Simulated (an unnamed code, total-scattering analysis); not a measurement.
# A molecular-dynamics model of aqueous ZnCl2 and its diffraction

Aim: the structure of aqueous ZnCl2 at 330 K, and the X-ray and neutron patterns it would give.

Method: ab initio molecular dynamics with the unnamed code (LDA, plane waves, PAW default files, Langevin thermostat, no spin, fixed volume, H with the mass of D). Composition: 30 H2O, 2 Zn2+ and 4 Cl-; O 31.2, H 62.5, Zn 2.1, Cl 4.2 atom %; 96 atoms. The average runs over 0.74 ps of 96 atoms, so shells between rare elements are rough. Mean temperature 347 K, largest m.s.d. 1.41 Å², energy drift -10 meV an atom (last third less first), Langevin friction 10 ps⁻¹; the first quarter of the run is discarded. Start: last frame of a classical run of this cell at the same density and temperature. So short a stretch relaxes bonds and nearest shells but still remembers its start.

## The run

The step of 1 fs has to resolve the fastest vibration, that of H (given the mass of D, which leaves classical structure unchanged and allows a longer step). The volume is fixed, since the run is too short for a cell to find its own; the mean pressure then hints how far the functional is from its own density, with errors up to a few GPa from cell size, k-points and loose SCF steps (the program warns of the last). One k-point, Γ, is the usual economy for a cell of this size. Smeared occupations keep the forces smooth should levels come near the Fermi energy. A Langevin thermostat samples the right structure once equilibrated, but its friction lowers diffusion.

input.yaml:

```yaml
crystal:
  lattice:
    - [10.05, 0.0, 0.0]
    - [0.0, 10.05, 0.0]
    - [0.0, 0.0, 10.05]
  atoms:
    - { symbol: O, position: [0.4285, 0.9764, 0.7096] }
    - { symbol: H, position: [0.3403, 0.0198, 0.6937] }
    - { symbol: H, position: [0.4445, 0.9688, 0.8075] }
    - { symbol: O, position: [0.3297, 0.1667, 0.1538] }
[... 90 atom lines left out ...]
    - { symbol: Cl, position: [0.029, 0.0962, 0.198] }
    - { symbol: Cl, position: [0.7101, 0.8813, 0.7419] }
kpoints:
  mp_grid: { grid: [1, 1, 1] }
scf:
  occupations: { method: fermi_dirac, width: 0.0284 }
hamiltonian:
  xc: lda
  pseudopotentials: { kind: paw }
output:
  forces: true
  stress: true
md:
  timestep: 1.0
  n_steps: 984
  ensemble: nvt_langevin
  temperature: 330.0
  initial_velocities: maxwell_boltzmann
  seed: 7
  masses: [{ species: H, mass: 2.014 }]
```

```console
$ dft run input.yaml --threads 4 --pin off --max-ram 10240MiB --backend cpu --events-out ev --progress --plain --runs-dir out
```

```text
Warning: md: disabling space-group detection — thermal motion breaks the input geometry's symmetry, so no spatial operation reduces the k-mesh or symmetrises the density; time reversal is kept, so that k and −k are [...]
Warning: output.stress: scf.convergence.dr2_threshold = 9.6e-8 eV (the default of an md: trajectory) is looser than the 9.6e-9 eV advised for a printed stress (1e-10 eV for each atom of the cell: 96). What an SCF [...]
Warning: RAYON_NUM_THREADS=4 ignored (pool sized by the plan → 4); use --threads N
Engine: dft, aarch64-unknown-linux-gnu
Pseudopotential: O, paw, valence charge 6, recommended cutoff 420 eV (normal), O.paw
Pseudopotential: H, paw, valence charge 1, recommended cutoff 420 eV (normal), H.paw
Pseudopotential: Zn, paw, valence charge 12, recommended cutoff 420 eV (normal), Zn.paw
Pseudopotential: Cl, paw, valence charge 7, recommended cutoff 420 eV (normal), Cl.paw
Functional definition: SPW92
Crystal: 96 atoms, lattice volume = 1015.075 Å³
Basis set: ecut = 420 eV, 19933 PW (Γ)
Bands: 242, of which v1, the nominal top of the filled ones, is band 146 counted from 1 (145 counted from 0)
k-points: 1
[... other set-up lines, SCF lines and steps between those shown are left out ...]
md step     0: t =     0.00 fs  T =   326.6 K  F+E_penalty+E_count = -28279.20644498 eV  E_kin = 4.052301 eV  P_inst = -2.2552 GPa  (10 SCF iters)
md step     1: t =     1.00 fs  T =   312.9 K  F+E_penalty+E_count = -28278.98862310 eV  E_kin = 3.882198 eV  P_inst = -1.9410 GPa  (8 SCF iters)
md step    39: t =    39.00 fs  T =   357.5 K  F+E_penalty+E_count = -28279.18945795 eV  E_kin = 4.436565 eV  P_inst = -2.4578 GPa  (7 SCF iters)
md step    78: t =    78.00 fs  T =   370.9 K  F+E_penalty+E_count = -28280.57887682 eV  E_kin = 4.602615 eV  P_inst = -1.4146 GPa  (7 SCF iters)
md step   117: t =   117.00 fs  T =   396.3 K  F+E_penalty+E_count = -28280.86683773 eV  E_kin = 4.917486 eV  P_inst = -1.4159 GPa  (7 SCF iters)
md step   156: t =   156.00 fs  T =   407.3 K  F+E_penalty+E_count = -28281.32486256 eV  E_kin = 5.054760 eV  P_inst = -1.7934 GPa  (8 SCF iters)
md step   195: t =   195.00 fs  T =   381.2 K  F+E_penalty+E_count = -28281.25848408 eV  E_kin = 4.730285 eV  P_inst = -1.3684 GPa  (7 SCF iters)
md step   234: t =   234.00 fs  T =   341.2 K  F+E_penalty+E_count = -28280.79065298 eV  E_kin = 4.233716 eV  P_inst = -1.4992 GPa  (7 SCF iters)
md step   273: t =   273.00 fs  T =   316.0 K  F+E_penalty+E_count = -28281.47859381 eV  E_kin = 3.921459 eV  P_inst = -1.7155 GPa  (7 SCF iters)
md step   312: t =   312.00 fs  T =   349.6 K  F+E_penalty+E_count = -28282.32634486 eV  E_kin = 4.337594 eV  P_inst = -0.7781 GPa  (7 SCF iters)
md step   351: t =   351.00 fs  T =   337.5 K  F+E_penalty+E_count = -28282.01679370 eV  E_kin = 4.187527 eV  P_inst = -0.4115 GPa  (7 SCF iters)
md step   390: t =   390.00 fs  T =   293.1 K  F+E_penalty+E_count = -28281.88430703 eV  E_kin = 3.637212 eV  P_inst = -0.9170 GPa  (8 SCF iters)
md step   429: t =   429.00 fs  T =   295.0 K  F+E_penalty+E_count = -28281.82484483 eV  E_kin = 3.660307 eV  P_inst = -1.6237 GPa  (7 SCF iters)
md step   468: t =   468.00 fs  T =   349.8 K  F+E_penalty+E_count = -28282.19599024 eV  E_kin = 4.341138 eV  P_inst = -0.6071 GPa  (7 SCF iters)
md step   507: t =   507.00 fs  T =   356.5 K  F+E_penalty+E_count = -28282.27641137 eV  E_kin = 4.423787 eV  P_inst = -1.2144 GPa  (7 SCF iters)
md step   546: t =   546.00 fs  T =   370.7 K  F+E_penalty+E_count = -28282.34978986 eV  E_kin = 4.599885 eV  P_inst = -0.3983 GPa  (7 SCF iters)
md step   585: t =   585.00 fs  T =   392.5 K  F+E_penalty+E_count = -28282.64249656 eV  E_kin = 4.871112 eV  P_inst = -0.3988 GPa  (7 SCF iters)
md step   624: t =   624.00 fs  T =   359.6 K  F+E_penalty+E_count = -28282.97742608 eV  E_kin = 4.461661 eV  P_inst = -0.4376 GPa  (7 SCF iters)
md step   663: t =   663.00 fs  T =   315.3 K  F+E_penalty+E_count = -28282.30142488 eV  E_kin = 3.912364 eV  P_inst = -1.0988 GPa  (7 SCF iters)
md step   702: t =   702.00 fs  T =   337.5 K  F+E_penalty+E_count = -28282.55982372 eV  E_kin = 4.188599 eV  P_inst = -0.5717 GPa  (7 SCF iters)
md step   741: t =   741.00 fs  T =   367.8 K  F+E_penalty+E_count = -28282.64189825 eV  E_kin = 4.563732 eV  P_inst = -1.3467 GPa  (7 SCF iters)
md step   780: t =   780.00 fs  T =   381.5 K  F+E_penalty+E_count = -28282.93806128 eV  E_kin = 4.734386 eV  P_inst = -1.1764 GPa  (8 SCF iters)
md step   819: t =   819.00 fs  T =   401.9 K  F+E_penalty+E_count = -28282.77879606 eV  E_kin = 4.987726 eV  P_inst = -1.5669 GPa  (7 SCF iters)
md step   858: t =   858.00 fs  T =   351.2 K  F+E_penalty+E_count = -28283.09477831 eV  E_kin = 4.357610 eV  P_inst = -0.6036 GPa  (7 SCF iters)
md step   897: t =   897.00 fs  T =   356.4 K  F+E_penalty+E_count = -28283.40374207 eV  E_kin = 4.422830 eV  P_inst = -0.6030 GPa  (7 SCF iters)
md step   936: t =   936.00 fs  T =   317.8 K  F+E_penalty+E_count = -28282.70592168 eV  E_kin = 3.943805 eV  P_inst = -0.7235 GPa  (7 SCF iters)
md step   975: t =   975.00 fs  T =   333.0 K  F+E_penalty+E_count = -28282.88538847 eV  E_kin = 4.132197 eV  P_inst = -0.8413 GPa  (7 SCF iters)
[... last step's energies and forces left out ...]
--- MD trajectory: 984 steps, t = 0.0 → 984.0 fs ---
  final state: T = 330.9 K   F+E_penalty+E_count = -28282.81386005 eV   E_kin = 4.105599 eV
```

It took 54 min on 4 threads of Arm Neoverse V2, with other jobs on the host, peak memory 1.1 GiB.

## Analysis

The totals are in Faber–Ziman form. Below 4 Å⁻¹ the partials are summed on the cell's own reciprocal vectors (from 0.62 Å⁻¹) and folded with a Gaussian of σ = 0.14 Å⁻¹; above it they are transforms of g(r) out to 6.8 Å, tapered over the last 40 %. The fold lowers sharp peaks, and with so few vectors their positions are good to about 0.1 Å⁻¹. X-rays take neutral-atom form factors, neutrons coherent lengths (O 5.8037, H 6.6681, Zn 5.68, Cl 9.5792 fm). Hydrogen is taken as deuterium. G(r) = 4πrρ₀[g(r) − 1] carries the resolution of a Lorch-windowed transform up to 20 Å⁻¹. The patterns are simulated, not measured. LDA overbinds hydrogen bonds, so O–O contacts come out short and the liquid too structured. The potential energy falls by 10 meV an atom from the first to the last third of the average, so the sample is relaxing or ordering and this is no equilibrium average. The cell is small: beyond half the box only the part of each shell inside it is counted, and low-Q values rest on few vectors. It is averaged over 124 frames.

```
T (K)   state  density (g/cm³)  first clear X-ray maximum (Å⁻¹)  its height (X-ray)  first clear neutron maximum (Å⁻¹)  its height (neutron)  Zn–O (Å)  O around Zn  O–O (Å)                   held  D over the elements, rough (10⁻⁹ m²/s)
  330  liquid            1.330                             1.78                0.93                               1.85                  1.70      1.97         4.41     2.67  volume, -1.0 GPa mean                                       -
```

neutron S(Q):

```csv
Q (Å⁻¹),330 K
0.8,0.51
1.1,0.52
1.4,0.71
1.7,1.50
2.0,1.61
2.3,1.28
2.6,1.06
2.9,0.84
3.2,0.78
3.5,0.84
3.8,0.91
4.1,0.95
4.4,0.91
4.7,0.85
5.0,0.82
5.3,0.81
5.6,0.84
5.9,0.91
6.2,0.99
6.5,1.04
6.8,1.06
7.1,1.07
7.4,1.07
7.7,1.09
8.0,1.13
8.3,1.17
8.6,1.15
8.9,1.10
```

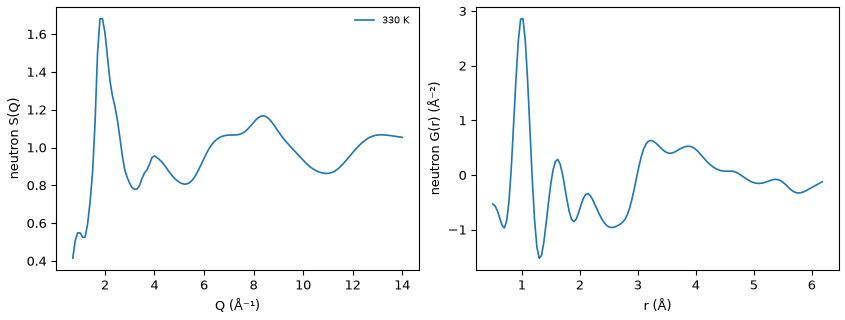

S(Q) and G(r) at each stop.

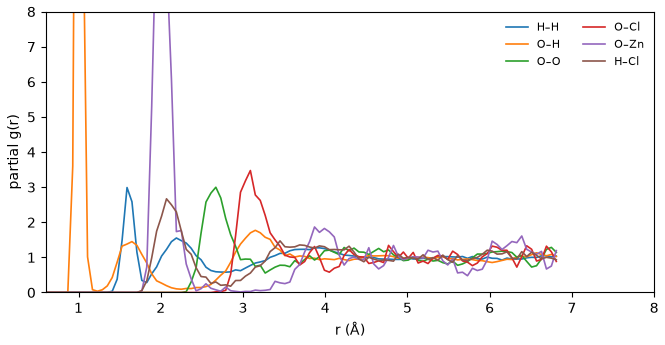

Partial pair functions at the last stop.

At 330 K the maxima of S(Q), Q in Å⁻¹ (height), are X-ray: 1.78 (0.93), 3.35 (1.35), 4.20 (1.09), 6.61 (1.21); neutron: 1.85 (1.70), 3.98 (0.96), 8.38 (1.17), 13.15 (1.07). Its shells:

```csv
pair,first peak (Å),g there,first minimum (Å),g there,neighbours,kind,X-ray weight (f = Z),neutron weight
O–H,1.00,26.0,1.28,0.10,"2.0 H per O, 1.0 O per H",within molecules,0.16,0.36
H–H,1.61,3.0,1.84,0.47,1.0,within molecules,0.02,0.41
O–Zn,1.97,10.3,2.96,0.03,"0.3 Zn per O, 4.4 O per Zn",between molecules,0.16,0.01
H–Cl,2.08,2.6,2.80,0.23,"0.3 Cl per H, 4.1 H per Cl",between molecules,0.04,0.08
O–O,2.67,3.0,3.30,0.66,3.9,between molecules,0.31,0.08
O–Cl,3.08,3.4,3.70,0.89,"0.8 Cl per O, 6.3 O per Cl",between molecules,0.18,0.03
```

The tapered transform alone would put 1.56 at the neutron maximum of 1.85 Å⁻¹, where the reciprocal vectors give 1.70: a cut in r lowers sharp peaks, which is why the direct sum is used there.

**Reading.** Distances within molecules give the sharpest pair functions, and with hydrogen they rule the neutron S(Q) at high Q: O–H 1.00 Å and H–H 1.61 Å (first peaks only). Between molecules or ions, shells with a clear end include O–Zn at 1.97 Å (0.3 Zn per O, 4.4 O per Zn). Zn holds 4.4 O and 0.6 Cl in its first shell, 5.0 in all; contact pairs exchange slowly and may come from the start. On the last frame 98 % of the H on O, N or F point at an acceptor of another molecule or at an anion within hydrogen-bond range (2.35 Å to O, N, F; 2.85 Å to Cl, Br, I).

[Logs are printed without paths, hosts, clocks, repeated set-up lines and the standing remarks that a program may print on its own settings, such as how far it seeks lower states.]
